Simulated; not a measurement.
**Single-point calculation, with input and output: Zn₂P**

Zn₂P (I4/mmm, 3 atoms in the cell), set up with DFT, PBE, plane waves, PAW.

The structure was made by swapping elements on the sites of another compound; it need not be a known phase.

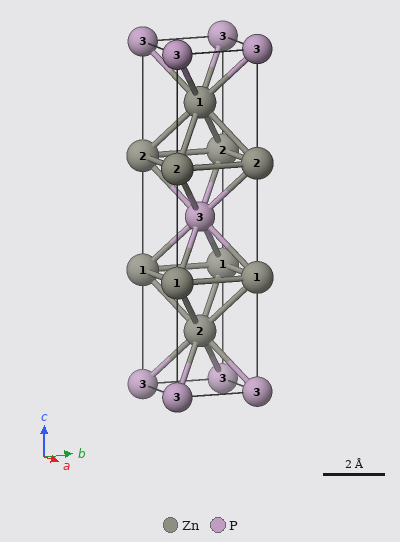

Fig. 1: The input geometry (ball-and-stick view of the cell 2 times as large as that of the calculation, set on its symmetry axes, seen slightly off an axis; atoms are numbered from 1 in the order of the input).

Outcome

| quantity | value |
| --- | --- |
| outcome | refused by the program |
| space group (tolerance 0.01 Å) | I4/mmm (139) |
| hardware | 1 thread of Intel Xeon @ 2.50GHz (Skylake/Cascade Lake), 256 GiB of memory available, shared host |

The input was spoiled on purpose: a moment without spin polarisation (`magnetization` and `crystal.atoms[0].spin`). The program refused the input: “inconsistent input (magnetization.spin_polarized): false but per-atom `spin:`, `per_species`, `initial_magnetization`, `magnetic_field`, or `spin_locking` is set”

Input file
```yaml
crystal:
  lattice:
    - [-1.429744906, 1.429744906, 5.7038475084]
    - [1.429744906, -1.429744906, 5.7038475084]
    - [1.429744906, 1.429744906, -5.7038475084]
  atoms:
    - { symbol: Zn, position: [0.3335008478, 0.3335008478, 0.0], spin: 2.0 }
    - { symbol: Zn, position: [0.6664991522, 0.6664991522, 0.0] }
    - { symbol: P, position: [0.0, 0.0, 0.0] }
basis:
  ecutwfc: 420
kpoints:
  mp_grid: { grid: [20, 20, 20] }
hamiltonian:
  xc: pbe
scf:
  occupations: { method: gaussian, width: 0.1 }
  max_iter: 50
output:
  forces: true
  eigenvalues: true
  stress: true
```

Command:
```bash
dft run input.yaml --threads 1 --pin off --max-ram 2560MiB --backend cpu --events-out ev --progress --plain --runs-dir out
```

The program's output
```
Error: inconsistent input (magnetization.spin_polarized): false but per-atom `spin:`, `per_species`, `initial_magnetization`, `magnetic_field`, or `spin_locking` is set
```

The run behind this (3 atoms in its input) lasted 0.05 s of wall time on one thread of Intel Xeon Platinum 8259CL (Skylake/Cascade Lake). The machine was shared, and the program was a development build.
